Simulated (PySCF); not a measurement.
## NMR shielding calculation of C₆H₆N₂O

System: C₆H₆N₂O (acetylpyrazine).
Method: GIAO PBE0/6-311G** NMR shielding, non-relativistic, gas phase (PySCF 2.14.0).

Some settings of this run were made unusual or wrong on purpose. The geometry comes from this level: GFN2-xTB. Figures and captions count atoms from 1; the log counts them from 0 in places.

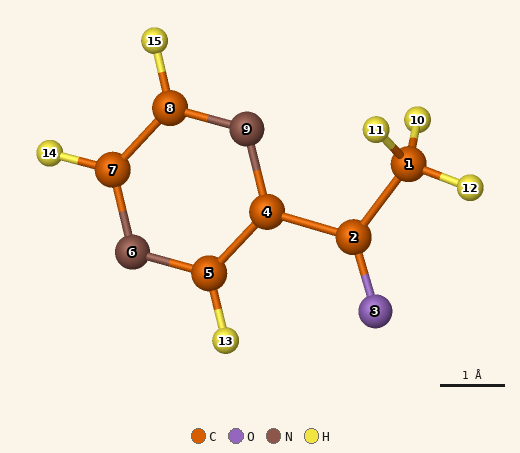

**Figure 1.** The input geometry (ball-and-stick view, seen at a tilt; atoms are numbered from 1 in the order of the input). Bond lengths as drawn: C–C 1.39 to 1.50 Å, C–H 1.08 to 1.09 Å, C–N 1.32 to 1.33 Å and C–O 1.21 Å.

### The input
```
{"job": {"kind": "nmr", "xc": "PBE0", "basis": "6-311G**", "pop": true, "scf": {"damp": 0.9, "max_cycle": 73}, "grid": 0}, "charge": 0, "multiplicity": 1}
C     -2.180081     1.073126    -0.432654
C     -1.561102    -0.291701    -0.475252
O     -2.151912    -1.295386    -0.795808
C     -0.117979    -0.336971    -0.084390
C      0.585813    -1.543539    -0.076648
N      1.862455    -1.601461     0.263151
C      2.449117    -0.463121     0.597788
C      1.754413     0.743255     0.593036
N      0.480222     0.804554     0.254491
H     -2.089946     1.477315     0.573038
H     -1.631719     1.736129    -1.097949
H     -3.224488     1.021906    -0.727243
H      0.102478    -2.470692    -0.351177
H      3.492759    -0.523258     0.872539
H      2.225558     1.677832     0.865167
```

The first line tells a small driver script what to run in PySCF; the rest is the geometry in Å.

Run on 1 CPU thread, shared host.

Command:
```bash
OMP_NUM_THREADS=1 python <driver script> task.json out
```

### The program's output
```
damping 0.90 in the first 6 cycles
final grid: 13448 points
cycle   1  E = -416.4571095536  dE =  1.751e+00  |g| = 8.141e-01  |ddm| = 3.482e+00
cycle   2  E = -416.5179322864  dE = -6.082e-02  |g| = 5.924e-01  |ddm| = 1.998e-01
cycle   3  E = -416.5512300900  dE = -3.330e-02  |g| = 4.299e-01  |ddm| = 1.589e-01
cycle   4  E = -416.5689886878  dE = -1.776e-02  |g| = 3.146e-01  |ddm| = 1.228e-01
cycle   5  E = -416.5784311169  dE = -9.442e-03  |g| = 2.348e-01  |ddm| = 9.328e-02
cycle   6  E = -416.5620830479  dE =  1.635e-02  |g| = 4.020e-01  |ddm| = 7.686e-01
cycle   7  E = -416.4871155205  dE =  7.497e-02  |g| = 7.703e-01  |ddm| = 1.107e+00
cycle   8  E = -416.5913188927  dE = -1.042e-01  |g| = 4.624e-02  |ddm| = 6.440e-01
cycle   9  E = -416.5917115606  dE = -3.927e-04  |g| = 2.270e-02  |ddm| = 4.964e-02
cycle  10  E = -416.5918190490  dE = -1.075e-04  |g| = 8.304e-03  |ddm| = 2.359e-02
cycle  11  E = -416.5918350825  dE = -1.603e-05  |g| = 1.418e-03  |ddm| = 7.099e-03
cycle  12  E = -416.5918354303  dE = -3.478e-07  |g| = 6.513e-04  |ddm| = 1.571e-03
cycle  13  E = -416.5918355166  dE = -8.633e-08  |g| = 1.073e-04  |ddm| = 5.513e-04
cycle  14  E = -416.5918355190  dE = -2.392e-09  |g| = 4.345e-05  |ddm| = 1.623e-04
cycle  15  E = -416.5918355194  dE = -4.031e-10  |g| = 2.010e-05  |ddm| = 4.919e-05
converged SCF energy = -416.5918355194

GIAO shielding tensors (ppm)
atom      isotropic    diamagn.    paramagn.     s11        s22        s33       span
  0 C      160.855     249.304     -88.449    142.055    153.236    187.274     45.218
  1 C      -11.806     247.743    -259.548   -105.006    -26.469     96.057    201.063
  2 O     -318.903     396.465    -715.368   -913.533   -410.570    367.393   1280.926
  3 C       41.419     263.136    -221.717    -61.039     36.166    149.131    210.170
  4 C       42.025     254.528    -212.503    -58.361     23.647    160.788    219.148
  5 N     -108.613     327.152    -435.766   -458.923   -189.411    322.494    781.417
  6 C       37.915     256.176    -218.260    -72.582     34.358    151.970    224.552
  7 C       43.213     254.494    -211.280    -63.089     41.409    151.320    214.409
  8 N      -95.321     328.308    -423.629   -423.993   -165.585    303.614    727.607
  9 H       28.887      29.912      -1.025     25.086     29.366     32.209      7.123
 10 H       28.892      29.906      -1.014     25.076     29.370     32.230      7.155
 11 H       29.956      28.835       1.121     26.559     28.814     34.496      7.936
 12 H       22.293      31.790      -9.497     17.932     21.708     27.240      9.308
 13 H       22.929      29.143      -6.215     19.966     21.941     26.879      6.913
 14 H       23.123      31.130      -8.007     19.721     22.614     27.033      7.312
```

### What the run reported

```json
{"quantity": "outcome", "value": "converged"}
{"quantity": "total energy", "value": "−416.591836 hartree"}
{"quantity": "HOMO", "value": "−7.13 eV"}
{"quantity": "LUMO", "value": "−2.22 eV"}
{"quantity": "dipole moment", "value": "3.03 D"}
{"quantity": "isotropic shielding, C", "value": "−11.8 to 160.9 ppm"}
{"quantity": "isotropic shielding, O", "value": "−318.9 ppm"}
{"quantity": "isotropic shielding, N", "value": "−108.6 to −95.3 ppm"}
{"quantity": "isotropic shielding, H", "value": "22.3 to 30.0 ppm"}
{"quantity": "wall time", "value": "27 s"}
{"quantity": "peak memory", "value": "0.81 GiB"}
```

### Diagnosis

Some settings of this run were drawn to be unusual or wrong; see grid = 0. It converged; results that depend on the unusual settings are not reference values.

Hardware used: one thread of Arm Neoverse V1. The machine was shared with other jobs.
